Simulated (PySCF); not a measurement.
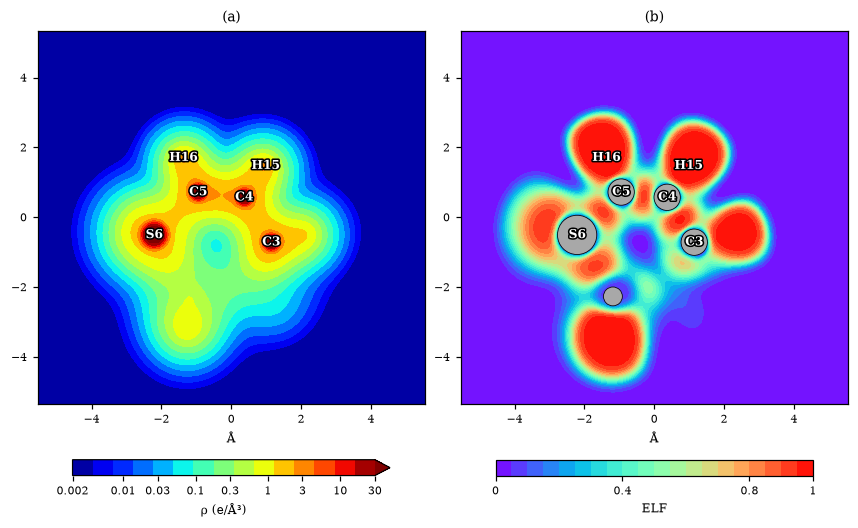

Figure. C₅H₁₂SSi₂. (a) electron density; (b) electron localisation function on the plane of atoms C3, C4 and H15. Grey discs cover the atomic cores in the ELF map.

Geometry: GFN2-xTB.

These are results of PySCF 2.14.0, PBE0/pcSseg-1, SCF density, gas phase, non-relativistic, not measurements.

```yaml
atoms:
  - { symbol: Si, position_ang: [2.6746, -0.6648, -0.1344] }
  - { symbol: C, position_ang: [0.8367, -0.6519, -0.6256] }
  - { symbol: C, position_ang: [0.1433, 0.6957, -0.3854] }
  - { symbol: C, position_ang: [0.1071, 0.9982, 1.0847] }
  - { symbol: C, position_ang: [-0.7031, 0.4789, 1.9970] }
  - { symbol: S, position_ang: [-1.9910, -0.7037, 1.8008] }
  - { symbol: Si, position_ang: [-2.4093, -0.6112, -0.3100] }
  - { symbol: C, position_ang: [-1.2610, 0.7234, -1.0044] }
  - { symbol: H, position_ang: [3.3598, 0.4126, -0.8547] }
  - { symbol: H, position_ang: [3.2457, -1.9554, -0.5223] }
  - { symbol: H, position_ang: [2.8254, -0.4646, 1.3063] }
  - { symbol: H, position_ang: [0.3089, -1.4265, -0.0650] }
  - { symbol: H, position_ang: [0.7387, -0.9093, -1.6833] }
  - { symbol: H, position_ang: [0.7401, 1.4763, -0.8740] }
  - { symbol: H, position_ang: [0.8481, 1.7048, 1.4350] }
  - { symbol: H, position_ang: [-0.6098, 0.7526, 3.0366] }
  - { symbol: H, position_ang: [-2.1726, -1.9434, -0.8603] }
  - { symbol: H, position_ang: [-3.8101, -0.2213, -0.4325] }
  - { symbol: H, position_ang: [-1.1753, 0.6126, -2.0862] }
  - { symbol: H, position_ang: [-1.7015, 1.7077, -0.8257] }
```

**Read the bonding off the picture.**

- Atoms in the plane: C, S and H.
- C–C (1.33 Å): ρ is about 2.3 e/Å³ halfway; the ELF peaks at about 0.90 between the atoms (a multiple bond).
- C–S (1.76 Å): ρ is about 1.3 e/Å³ halfway; the ELF peaks at about 0.90 between the atoms (localised, covalent bonding).
- C–H (1.08 Å): ρ is about 2 e/Å³ halfway; the ELF climbs to about 1 towards the hydrogen, as it does in any bond to H; an ordinary covalent bond to hydrogen.
- C–C (1.50 Å): the density is about 1.7 e/Å³ at the midpoint; the ELF peaks at about 0.95 between the atoms (a covalent bond).
- The ELF also peaks beside S6, away from the bonds: lone-pair regions.

Time and hardware: the PBE0/pcSseg-1 NMR shielding run behind this (20 atoms in its input) took 1.7 min of wall time on one thread of Arm Neoverse N1, with a peak memory of 0.94 GiB. The host was shared, so the time is rough.
